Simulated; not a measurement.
# Bi2O (slab): what the fields show

```yaml
crystal:
  lattice:
    - [4.27902, 0.00000, 0.00000]
    - [-2.13951, 3.70574, 0.00000]
    - [0.00000, 0.00000, 17.24715]
  atoms:
    - { symbol: Bi, position: [0.33333, 0.66667, 0.33322] }
    - { symbol: Bi, position: [0.66667, 0.33333, 0.23192] }
    - { symbol: O, position: [0.33333, 0.88889, 0.43102] }
```

Not relaxed (largest force 0.4 eV/Å); the program warned that a starting moment wasn't kept; spin-polarised, but the moments vanished.

These are results of DFT PBE+D3(BJ), scalar-relativistic, plane waves, PAW, not measurements.

The density is the valence pseudo-density of a PAW calculation; it isn't the true density close to the nuclei.

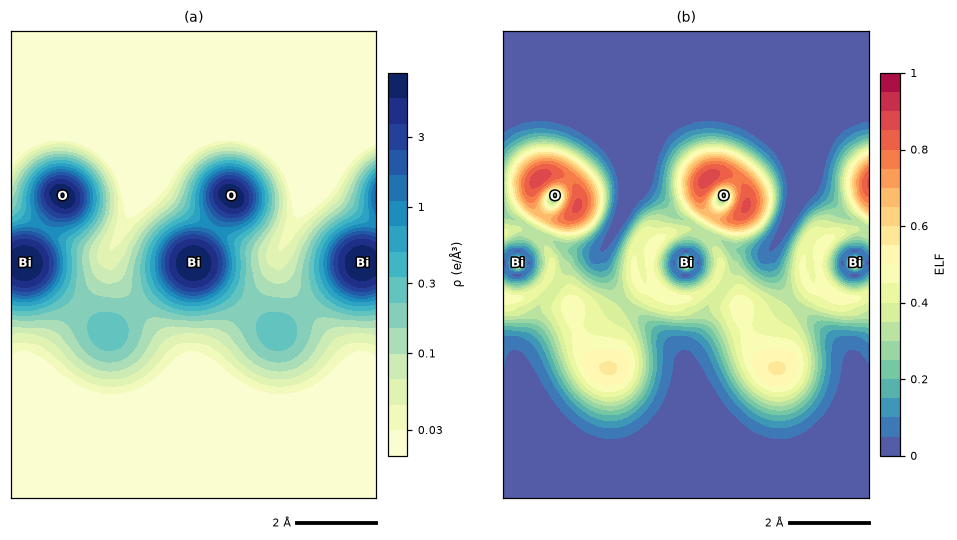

Figure 1. (a) valence pseudo-density; (b) electron localisation function on the (100) plane of the calculation cell, a cut from vacuum to vacuum.

Question: Interpret the plot.

Answer: The section cuts through Bi and O sites.
Bi–O (1.94 Å): ρ is about 1 e/Å³ halfway; the ELF peaks at about 0.65 in the valence shell of O, 0.6 Å from its nucleus, and is about 0.35 at the midpoint.
The density dies away to nearly zero in the vacuum.
The ELF also peaks beside O, away from the bonds: lone-pair regions.

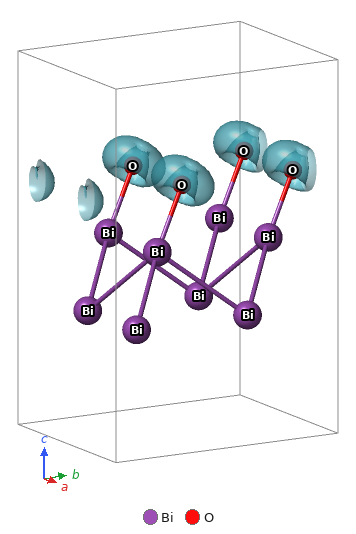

Figure 2. Isosurface of the electron localisation function at 0.8 (cyan), seen slightly off an axis. Core shells and regions of very low density are left out. Sticks mark near contacts.

Question: Describe the localisation domains.

Answer: The surface consists of one region wrapped around O (its valence shell), counted in one cell of 3 atoms. Counts are for one cell; the picture repeats the cell along the surface.


 Bi–Bi (3.03 Å): the ELF reaches about 0.50 near the midpoint.

Question: Does the calculation make it a metal, or give it a gap?

Answer: It is metallic or semimetallic at this level of theory: no gap opens.

Timing: the PBE+D3(BJ) relaxation behind this (3 atoms in its input) needed 1.9 min (wall time) on one thread of Intel Xeon Platinum 8259CL (Skylake/Cascade Lake), with a peak memory of 0.64 GiB. Command: `dft run input.yaml --threads 1 --pin off --max-ram 3072MiB --backend cpu --events-out ev --progress --plain --runs-dir out`. The host was shared, so the time is rough. The program was a development build.
